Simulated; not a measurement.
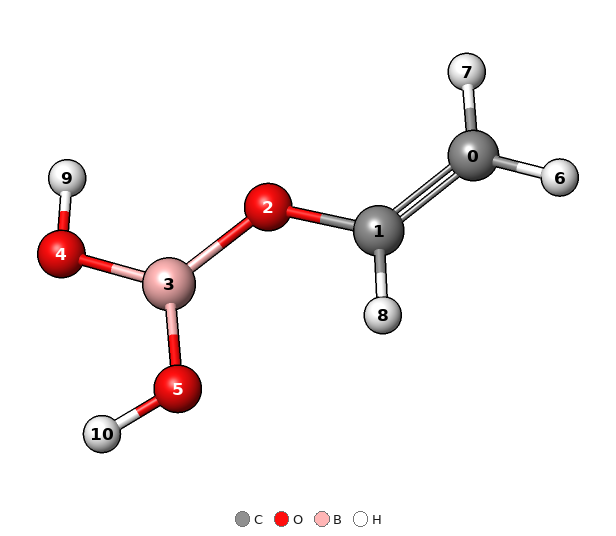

Starting geometry of the run. Atoms are numbered from 0, in the order of the input.

Input file:

```yaml
crystal:
  periodic: [false, false, false]
  atoms:
    - {symbol: C, position_ang: [-1.316555, -1.463266, 1.187325]}
    - {symbol: C, position_ang: [-0.691444, -0.818641, 0.216464]}
    - {symbol: O, position_ang: [0.154315, 0.215876, 0.473378]}
    - {symbol: B, position_ang: [0.806444, 0.897535, -0.523615]}
    - {symbol: O, position_ang: [1.638892, 1.922465, -0.184814]}
    - {symbol: O, position_ang: [0.625872, 0.556995, -1.828785]}
    - {symbol: H, position_ang: [-1.980669, -2.280442, 0.943911]}
    - {symbol: H, position_ang: [-1.180047, -1.192514, 2.226780]}
    - {symbol: H, position_ang: [-0.809559, -1.068246, -0.833271]}
    - {symbol: H, position_ang: [1.679502, 2.061618, 0.764055]}
    - {symbol: H, position_ang: [1.138648, 1.111420, -2.420728]}
basis:
  gaussian: {orbitals: "6-31G*"}
hamiltonian: {xc: {name: revPBE}, dispersion: d3bj}
md: {timestep: 0.5 fs, n_steps: 50, ensemble: nve, temperature: 700, initial_velocities: maxwell_boltzmann, seed: 69}
```

It was started with:

```sh
dft run in.yaml --threads 4 --pin off --events-out ev --progress --plain --max-ram 10444MiB
```

What the program printed (its end):

```
mean field -8972.51768381 eV, -329.7339430892 hartree, gradient 1.3e-5 eV, S^2 0.000000; 1 other end points of the search recorded, 0 dependent functions left out
the calculation of the forces begins
reference -8972.51771583 eV, -329.7339442658 hartree; 23, 23 occupied and 77, 77 virtual orbitals, 1100 factors
md step    50: t =    25.00 fs  T =   368.4 K  F+E_penalty+E_count = -8972.98499655 eV  E_kin = 0.428586 eV  conserved = -8972.55641082 eV  (31 SCF iters, 3 dispersion substeps)
Total energy: -8972.98502856 eV, -329.7511176921 hartree
Atom 0 at    -1.332378    -1.572557     1.166959 Å, force     0.772693     1.455822     1.999870 eV/Å
Atom 1 at    -0.728984    -0.732750     0.294941 Å, force    -2.747605    -2.686804    -1.683806 eV/Å
Atom 2 at     0.157435     0.196735     0.509786 Å, force     2.607049     2.840342     0.078539 eV/Å
Atom 3 at     0.808617     0.917315    -0.547291 Å, force     0.449425     0.106136     0.341735 eV/Å
Atom 4 at     1.655539     2.007982    -0.194904 Å, force    -0.362451    -1.441799     0.652796 eV/Å
Atom 5 at     0.648414     0.506316    -1.877255 Å, force     0.618687     1.028845     0.229284 eV/Å
Atom 6 at    -2.078044    -2.236186     0.773059 Å, force    -0.444262    -0.467923    -0.084363 eV/Å
Atom 7 at    -1.230965    -1.436854     2.302059 Å, force     0.029703    -0.473775    -1.484764 eV/Å
Atom 8 at    -1.068888    -0.837933    -0.759106 Å, force     0.379515     0.016927     0.166059 eV/Å
Atom 9 at     1.939002     1.902461     0.765516 Å, force    -0.587786     0.226747    -1.114974 eV/Å
Atom 10 at     1.227806     1.057894    -2.487705 Å, force    -0.714967    -0.604518     0.899621 eV/Å
Dipole moment:     0.249654     0.193290    -0.102068 e Å
```

The run converged.

Timing: the calculation behind this (11 atoms in its input) took 48 s (wall time) on 4 threads of Arm Neoverse V1. The host was shared with other jobs. The program was a development build.
